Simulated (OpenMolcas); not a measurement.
# C4H10Zn (diethylzinc (DEZ)): a chain of runs

We compute a single-point energy (HF/ANO-RCC-MB), then a single-point energy (CASSCF(2,2)/ANO-RCC-VDZP), then the energy along one coordinate (CASPT2(2,2)/ANO-RCC-VDZP), then the energy along one coordinate (SC-NEVPT2(2,2)/ANO-RCC-VDZP), then an energy scan (MC-PDFT[tPBE](2,2)/ANO-RCC-VDZP) of C4H10Zn (diethylzinc (DEZ)). 

Program for the calculation: OpenMolcas 26.06.

### 1 The structure to begin with

C4H10Zn: 15 atoms, total charge 0, spin state singlet. As SMILES, `CC[Zn]CC`. Geometry: relaxed at PBE0-D4/def2-TZVP.

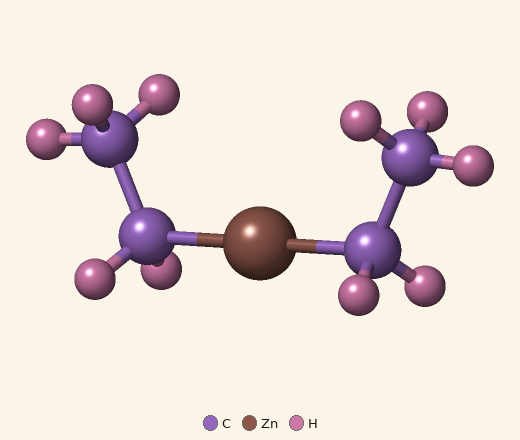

The structure, seen from a chosen angle (carbon purple, zinc brown, hydrogen pink).

### 2 The energy at HF/ANO-RCC-MB (DKH2) (run 1)

The input, struct.xyz:

```xyz
15

C      0.235270     1.980200     1.807360
C      1.039000     0.686130     1.679060
Zn     0.521310    -0.479880     0.193880
C      0.000380    -1.642790    -1.292580
C     -1.157340    -1.131600    -2.150140
H     -0.830540     1.786550     1.957870
H      0.570280     2.589730     2.654020
H      0.320050     2.604740     0.913570
H      0.961770     0.105170     2.605510
H      2.104800     0.917890     1.568710
H     -0.247790    -2.627070    -0.878570
H      0.885570    -1.805020    -1.918630
H     -0.929610    -0.166540    -2.611560
H     -1.402420    -1.823120    -2.963990
H     -2.070730    -0.994400    -1.564490
```

The input, step1.input:

```
* C4H10Zn Hartree-Fock
&GATEWAY
COORD = struct.xyz
BASIS = ANO-RCC-MB
GROUP = NoSym
&SEWARD
&SCF
PRORBITALS = 0
&LOCALISATION
OCCUPIED
FREEZE
PIPEK-MEZEY
&LOCALISATION
FILEORB = $Project.LocOrb
VIRTUAL
PIPEK-MEZEY
```

Run with:

```
$ export MOLCAS_MEM=1860
$ pymolcas step1.input > step1.log
```

The program printed:

```text
--- Start Module: gateway ---
[...]
--- Stop Module: gateway /rc=_RC_ALL_IS_WELL_ ---
[...]
      Basis functions           48
[...]
       Convergence after   9 Iterations
[...]
::    Total SCF energy                              -1951.3768609501
[...]
      Total spin, S                                     0.0000000000
[...]
      Total electronic charge=   64.000000
      Total            charge=   -0.000000
[...]
      Dipole Moment (debye):
      Origin of the operator (angstrom)=    0.2794   -0.2572    0.1039
                   X=  3.5032E-01               Y= -3.2220E-01               Z=  1.3004E-01           Total=  4.9341E-01
      Quadrupole Moment (debye*angstrom):
[...]
--- Start Module: localisation ---
[...]
--- Stop Module: localisation /rc=_RC_ALL_IS_WELL_ ---
--- Start Module: localisation ---
[...]
--- Stop Module: localisation /rc=_RC_ALL_IS_WELL_ ---
[...]
```

Run time: 23 s. Hardware: 1 thread of AMD EPYC 7R43 (Zen 3), shared host; peak memory 0.41 GiB.

### 3 A single-point energy at CASSCF(2,2)/ANO-RCC-VDZP (DKH2, RICD fitting) (run 2)

struct.xyz is that of step 2.

The input, step2.input:

```
* C4H10Zn CASSCF
>>> EXPORT MOLCAS_PRINT=2
&GATEWAY
Coord = struct.xyz
Basis = ANO-RCC-MB
Group = NoSym
&SEWARD
&RASSCF
FileOrb = $CurrDir/step1.LocOrb
Alter = 2
1 28 32
1 33 40
Spin = 1
Nactel = 2 0 0
Inactive = 31
Ras2 = 2
OrbListing = Nothing
>>> COPY $Project.RunFile RUNFIL1
>>> COPY $Project.RasOrb INPORB
&GATEWAY
Coord = struct.xyz
Basis = ANO-RCC-VDZP
Group = NoSym
RICD
&SEWARD
>>> COPY $Project.RunFile RUNFIL2
&EXPBAS
&RASSCF
FileOrb = $Project.ExpOrb
Spin = 1
Nactel = 2 0 0
Inactive = 31
Ras2 = 2
OrbListing = Nothing
OrbAppear = Compact
```

Run with:

```
$ export MOLCAS_MEM=1860
$ pymolcas step2.input > step2.log
```

The program printed:

```text
--- Start Module: gateway ---
[...]
--- Stop Module: gateway /rc=_RC_ALL_IS_WELL_ ---
[...]
      Basis functions           48
[...]
      Number of active orbitals                  2
[...]
      Spin quantum number                      0.0
[...]
      Active orbitals                            2
[...]
      Number of CSFs                             3
[...]
      Number of root(s) required                 1
[...]
      Convergence after 10 iterations
[...]
      printout of CI-coefficients larger than  0.05 for root  1
      energy=   -1951.390388
      conf/sym  11     Coeff  Weight
             1  20   0.99574 0.99151
             3  02  -0.09215 0.00849
      Natural orbitals and occupation numbers for root  1
      sym 1:   1.983015   0.016985
      ************************************************************************************************************************
      *                                                    Final results                                                     *
[...]
::    RASSCF root number  1 Total energy:  -1951.39038809
[...]
      Basis functions          140
[...]
--- Start Module: expbas ---
[...]
--- Stop Module: expbas /rc=_RC_ALL_IS_WELL_ ---
--- Start Module: rasscf ---
[...]
      Convergence after 12 iterations
[...]
      Natural orbitals and occupation numbers for root  1
      sym 1:   1.983961   0.016039
      ************************************************************************************************************************
      *                                                    Final results                                                     *
[...]
::    RASSCF root number  1 Total energy:  -1951.61201216
[...]
      Total electronic charge=   64.000000
      Total            charge=   -0.000000
[...]
      Dipole Moment (debye):
      Origin of the operator (angstrom)=    0.2794   -0.2572    0.1039
                   X=  2.0033E-01               Y= -1.8039E-01               Z=  7.7460E-02           Total=  2.8048E-01
      Quadrupole Moment (debye*angstrom):
[...]
--- Stop Module: rasscf /rc=_RC_ALL_IS_WELL_ ---
[...]
```

It took 58 s on 1 thread of AMD EPYC 7R43 (Zen 3), shared host; peak memory 0.41 GiB.

### 4 The energy along one coordinate at CASPT2(2,2)/ANO-RCC-VDZP (DKH2, RICD fitting, ipea shift 0.25 Eh, pt2 variant SS) (run 3)

The input, step3.input:

```
>>> EXPORT MOLCAS_PRINT=2
>>> COPY $CurrDir/step2.RasOrb $Project.RasOrb
>>> ForEach K in (1, 2, 3, 4, 5, 6, 7, 8, 9)

&GATEWAY
 Coord
 $CurrDir/point$K.xyz
 Basis
 ANO-RCC-VDZP
 Group
 NoSym
 RICD

&SEWARD

&RASSCF
 FileOrb
 $Project.RasOrb
 Spin
 1
 Nactel
 2 0 0
 Inactive
 31
 Ras2
 2
 OrbListing
 Nothing
 OrbAppear
 Compact

&CASPT2
 Imaginary
 0.2
 Frozen
 9
>>> EndDo
```

Run with:

```
$ export MOLCAS_MEM=1860
$ pymolcas step3.input > step3.log
```

The program printed, shortened:

```text
[...]
      Basis functions          140
[...]
      Number of active orbitals                  2
[...]
      Spin quantum number                      0.0
[...]
      Active orbitals                            2
[...]
      Number of CSFs                             3
[...]
      Number of root(s) required                 1
[...]
      Convergence after 10 iterations
[...]
      Natural orbitals and occupation numbers for root  1
      sym 1:   1.990650   0.009350
      ************************************************************************************************************************
      *                                                    Final results                                                     *
[...]
::    RASSCF root number  1 Total energy:  -1951.59064738
[...]
      E2 (Variational):          -1.2094292973
[...]
::    CASPT2 Root  1     Total energy:  -1952.80007668
[...]
      Convergence after 11 iterations
[...]
      Natural orbitals and occupation numbers for root  1
      sym 1:   1.983946   0.016054
      ************************************************************************************************************************
      *                                                    Final results                                                     *
[...]
      Convergence after 12 iterations
[...]
      Natural orbitals and occupation numbers for root  1
      sym 1:   1.727215   0.272785
      ************************************************************************************************************************
      *                                                    Final results                                                     *
[...]
      Convergence after 12 iterations
[...]
      Natural orbitals and occupation numbers for root  1
      sym 1:   1.482866   0.517134
      ************************************************************************************************************************
      *                                                    Final results                                                     *
[...]
      Convergence after 12 iterations
[...]
::    RASSCF root number  1 Total energy:  -1951.47108503
[...]
::    CASPT2 Root  1     Total energy:  -1952.64764358
[...]
      Convergence after 10 iterations
[...]
::    RASSCF root number  1 Total energy:  -1951.46943259
[...]
      E2 (Variational):          -1.1747822555
[...]
::    CASPT2 Root  1     Total energy:  -1952.64421484
[...]
```

It took 6.1 min on 1 thread of AMD EPYC 7R43 (Zen 3), shared host; peak memory 0.19 GiB.

The scan, from its lowest point:

```csv
C2–C1 (Å),energy (kJ/mol)
1.376,45.8
1.529,0.0
1.682,22.3
1.911,104.1
2.217,224.6
2.599,338.4
3.057,412.0
3.669,446.0
4.586,455.0
```

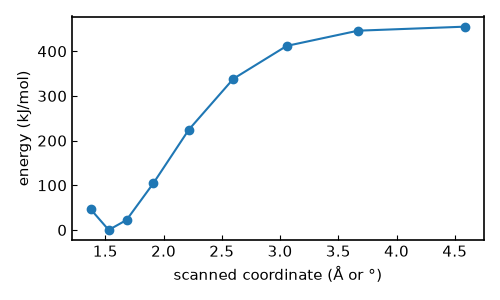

Energy along the scan.

### 5 The energy along one coordinate at SC-NEVPT2(2,2)/ANO-RCC-VDZP (DKH2, RICD fitting, pt2 variant SC-NEVPT2) (run 4)

The input, step4.input:

```
* C4H10Zn NEVPT2
>>> EXPORT MOLCAS_PRINT=2
>>> COPY $CurrDir/step2.RasOrb $Project.RasOrb
>>> ForEach K in (1, 2, 3, 4, 5, 6, 7, 8, 9)

&GATEWAY
  Coord=$CurrDir/point$K.xyz
  Basis=ANO-RCC-VDZP
  Group=NoSym
  RICD

&SEWARD

&RASSCF
  FileOrb=$Project.RasOrb
  Spin=1
  Nactel=2 0 0
  Inactive=31
  Ras2=2
  OrbListing=Nothing
  OrbAppear=Compact

&CASPT2
  SC-NEVPT2
  Frozen=9
>>> EndDo
```

Run with:

```
$ export MOLCAS_MEM=1860
$ pymolcas step4.input > step4.log
```

The program printed, shortened:

```text
[...]
      Basis functions          140
[...]
      Number of active orbitals                  2
[...]
      Spin quantum number                      0.0
[...]
      Active orbitals                            2
[...]
      Number of CSFs                             3
[...]
      Number of root(s) required                 1
[...]
      Convergence after 10 iterations
[...]
      Natural orbitals and occupation numbers for root  1
      sym 1:   1.990650   0.009350
      ************************************************************************************************************************
      *                                                    Final results                                                     *
[...]
::    RASSCF root number  1 Total energy:  -1951.59064738
[...]
      E2 (Variational):          -1.2047076271
[...]
::    SC-NEVPT2 Root  1     Total energy:  -1952.79529452
[...]
      Convergence after 11 iterations
[...]
      Natural orbitals and occupation numbers for root  1
      sym 1:   1.983946   0.016054
      ************************************************************************************************************************
      *                                                    Final results                                                     *
[...]
      Convergence after 12 iterations
[...]
      Natural orbitals and occupation numbers for root  1
      sym 1:   1.727215   0.272785
      ************************************************************************************************************************
      *                                                    Final results                                                     *
[...]
      Convergence after 12 iterations
[...]
      Natural orbitals and occupation numbers for root  1
      sym 1:   1.482866   0.517134
      ************************************************************************************************************************
      *                                                    Final results                                                     *
[...]
      Convergence after 12 iterations
[...]
::    RASSCF root number  1 Total energy:  -1951.47108503
[...]
::    SC-NEVPT2 Root  1     Total energy:  -1952.64330253
[...]
      Convergence after 10 iterations
[...]
::    RASSCF root number  1 Total energy:  -1951.46943259
[...]
      E2 (Variational):          -1.1705568485
[...]
::    SC-NEVPT2 Root  1     Total energy:  -1952.63998943
[...]
```

Wall time 7 min (1 thread of AMD EPYC 7R43 (Zen 3), shared host); peak memory 0.19 GiB.

The scan, from its lowest point:

```
C2–C1 (Å)  energy (kJ/mol)
    1.376             49.2
    1.529              0.0
    1.682             19.3
    1.911             98.5
    2.217            219.7
    2.599            337.9
    3.057            414.5
    3.669            448.3
    4.586            457.0
```

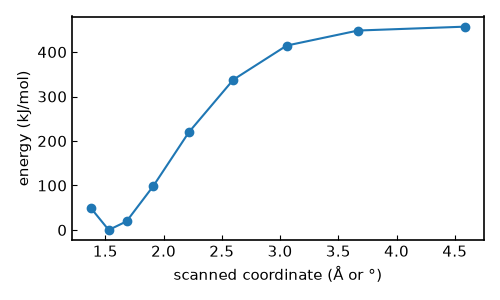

Energy along the scan.

### 6 The energy along one coordinate at MC-PDFT[tPBE](2,2)/ANO-RCC-VDZP (DKH2, RICD fitting) (run 5)

The input, step5.input:

```
* C4H10Zn MC-PDFT
>>> COPY $CurrDir/step2.RasOrb $Project.RasOrb
>>> ForEach K in (1, 2, 3, 4, 5, 6, 7, 8, 9)

&gateway
 coord=$CurrDir/point$K.xyz
 basis=ANO-RCC-VDZP
 group=NoSym
 ricd

&seward

&rasscf
 fileorb=$Project.RasOrb
 spin=1
 nactel=2 0 0
 inactive=31
 ras2=2
 orblisting=Nothing
 orbappear=Compact

&mcpdft
 ksdft=T:PBE
>>> EndDo
```

Run with:

```
$ export MOLCAS_MEM=1860
$ pymolcas step5.input > step5.log
```

The program printed, shortened:

```text
--- Start Module: gateway ---
[...]
      Basis functions          140
[...]
      Number of active orbitals                  2
[...]
      Spin quantum number                      0.0
[...]
      Active orbitals                            2
[...]
      Number of CSFs                             3
[...]
      Number of root(s) required                 1
[...]
      Convergence after 10 iterations
[...]
      Natural orbitals and occupation numbers for root  1
      sym 1:   1.990650   0.009350
      ************************************************************************************************************************
      *                                                    Final results                                                     *
[...]
::    RASSCF root number  1 Total energy:  -1951.59064738
[...]
::    MCPDFT root number  1 Total energy:  -1953.86065906
[...]
      Convergence after 11 iterations
[...]
      Natural orbitals and occupation numbers for root  1
      sym 1:   1.983946   0.016054
      ************************************************************************************************************************
      *                                                    Final results                                                     *
[...]
      Convergence after 12 iterations
[...]
      Natural orbitals and occupation numbers for root  1
      sym 1:   1.727215   0.272785
      ************************************************************************************************************************
      *                                                    Final results                                                     *
[...]
      Convergence after 12 iterations
[...]
      Natural orbitals and occupation numbers for root  1
      sym 1:   1.482866   0.517134
      ************************************************************************************************************************
      *                                                    Final results                                                     *
[...]
      Convergence after 12 iterations
[...]
::    RASSCF root number  1 Total energy:  -1951.47108503
[...]
::    MCPDFT root number  1 Total energy:  -1953.69915319
[...]
      Convergence after 10 iterations
[...]
::    RASSCF root number  1 Total energy:  -1951.46943259
[...]
      Total electronic charge=   64.000000
      Total            charge=   -0.000000
[...]
::    MCPDFT root number  1 Total energy:  -1953.69643598
[...]
```

It took 6.4 min on 1 thread of AMD EPYC 7R43 (Zen 3), shared host; peak memory 0.18 GiB.

The scan, from its lowest point:

```csv
C2–C1 (Å),energy (kJ/mol)
1.376,44.3
1.529,0.0
1.682,21.9
1.911,103.1
2.217,226.5
2.599,349.3
3.057,432.2
3.669,468.4
4.586,475.5
```

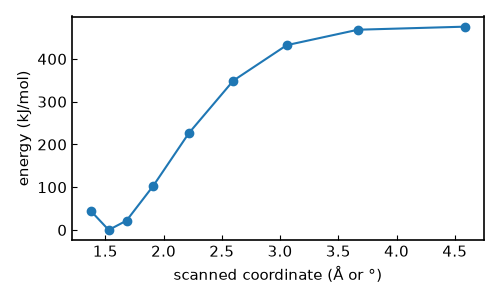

Energy along the scan.

### 7 Outcome

| quantity | value |
| --- | --- |
| run 1, HF/ANO-RCC-MB: total energy | -1951.37686 Eh |
| run 1, HF/ANO-RCC-MB: dipole moment | 0.49 D |
| run 1, HF/ANO-RCC-MB: HOMO energy | -9.98 eV |
| run 1, HF/ANO-RCC-MB: LUMO energy | 2.81 eV |
| run 1, HF/ANO-RCC-MB: HOMO–LUMO gap | 12.79 eV |
| run 2, CASSCF(2,2)/ANO-RCC-VDZP: total energy | -1951.61201 Eh |
| run 2, CASSCF(2,2)/ANO-RCC-VDZP: dipole moment (CASSCF density) | 0.28 D |
| run 3, CASPT2(2,2)/ANO-RCC-VDZP: lowest energy of the scan | -1952.81753 Eh |
| run 4, SC-NEVPT2(2,2)/ANO-RCC-VDZP: lowest energy of the scan | -1952.81405 Eh |
| run 5, MC-PDFT[tPBE](2,2)/ANO-RCC-VDZP: lowest energy of the scan | -1953.87755 Eh |

**Reading.** Mulliken charges (run 1, HF/ANO-RCC-MB) run from -0.56 on C2 to +0.85 on Zn3.
